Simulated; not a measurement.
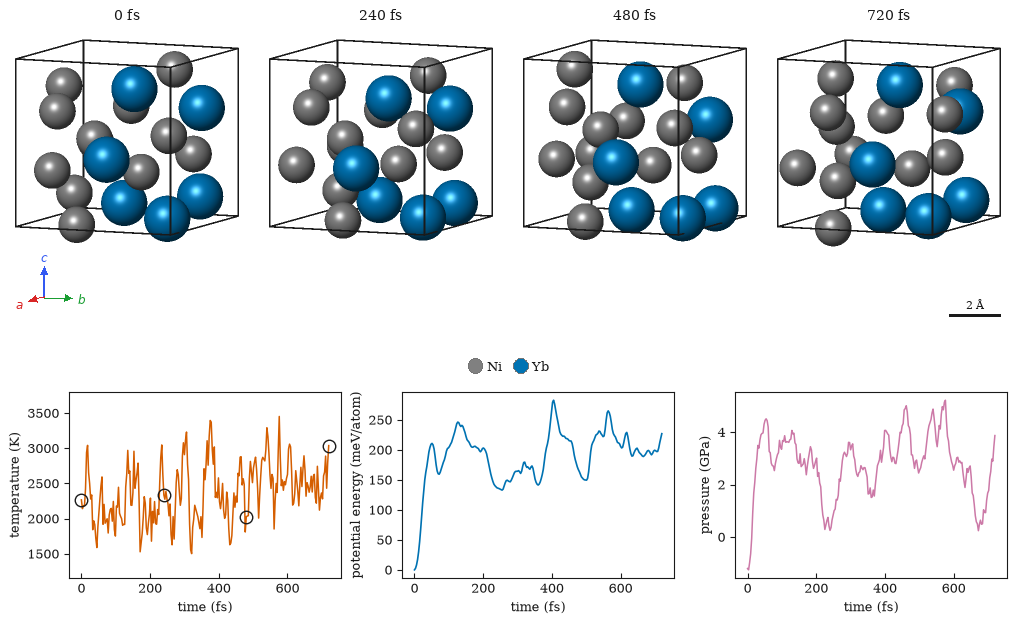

A Born-Oppenheimer molecular dynamics run of an amorphous cell of composition YbNi$_{2}$ (18 atoms in the cell), 720 fs long. Frames and the history of the run. Style: spheres-only. Shown: the simulation cell, slightly off an axis.

All numbers below come from DFT PBEsol, scalar-relativistic, plane waves, PAW. Set-up: plane-wave cutoff 420 eV; k-point mesh 1 × 1 × 1; Gaussian smearing 0.1 eV; Langevin thermostat (NVT); set temperature 2400 K; time step 3 fs; friction 0.04 per fs.

**Describe the run.**

Root-mean-square distances from the starting positions over the second half, with the common drift of all atoms taken out: Ni 0.65 Å, Yb 0.32 Å. Against the typical shortest distance between atoms in the first frame, about 2.3 Å, the Ni atoms make wide excursions, while the Yb atoms stay at their sites; the run is too short to say whether this is diffusion. Over the second half the temperature averages 2534 K (spread ±356 K). The potential energy in the second half lies on average 207 meV per atom above the first frame. The mean pressure there is 3.0 GPa.

Limits of the set-up: the k-point mesh is coarse for a cell with partly filled bands; the periodic images lie only 6.7 Å apart, so the values are limited by the cell's size; an element that often carries a moment was run without spin polarisation; 4f states are treated without a Hubbard U.

Cost: the PBEsol dynamics run behind this (18 atoms in its input) needed 8.7 min on 8 threads of Arm Neoverse V1, with a peak memory of 0.62 GiB. Command: `dft run input.yaml --threads 8 --pin off --max-ram 14336MiB --backend cpu --events-out ev --progress --plain --runs-dir out`. The host was shared, and the program was a development build.
